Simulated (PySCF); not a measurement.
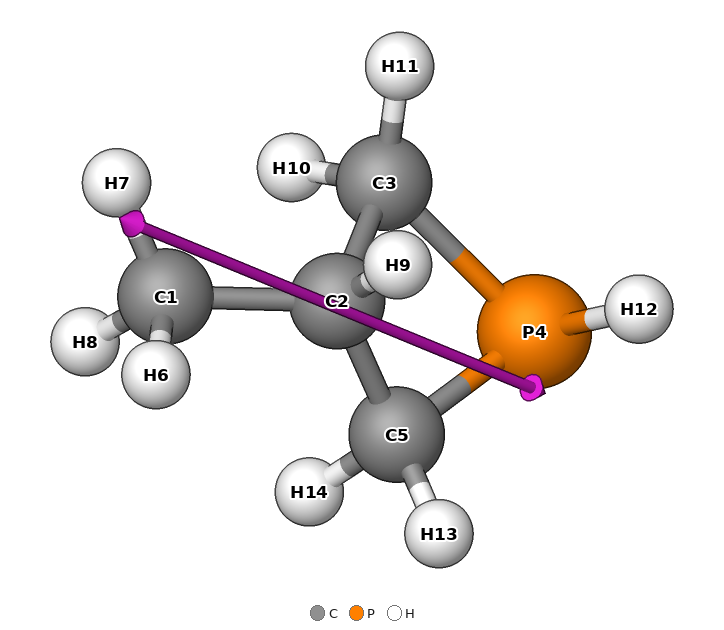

The double arrow shows the direction of the transition dipole to excited singlet state 4 (its length means nothing). Geometry: a distorted geometry made from a computed GFN2-xTB structure, not a minimum. Method: TDDFT PBE0/def2-SVPD, vertical, gas phase, core orbitals frozen in the response (PySCF 2.14.0).

Question: Give its energy, strength and character.

Answer: 7.07 eV (175 nm), oscillator strength 0.066, mainly HOMO → LUMO+3 (weight 0.91); transition dipole 1.57 D.

Timing: the TDDFT PBE0/def2-SVPD run behind this (14 atoms in its input) needed 18 s (wall time) on one thread (processor not recorded).
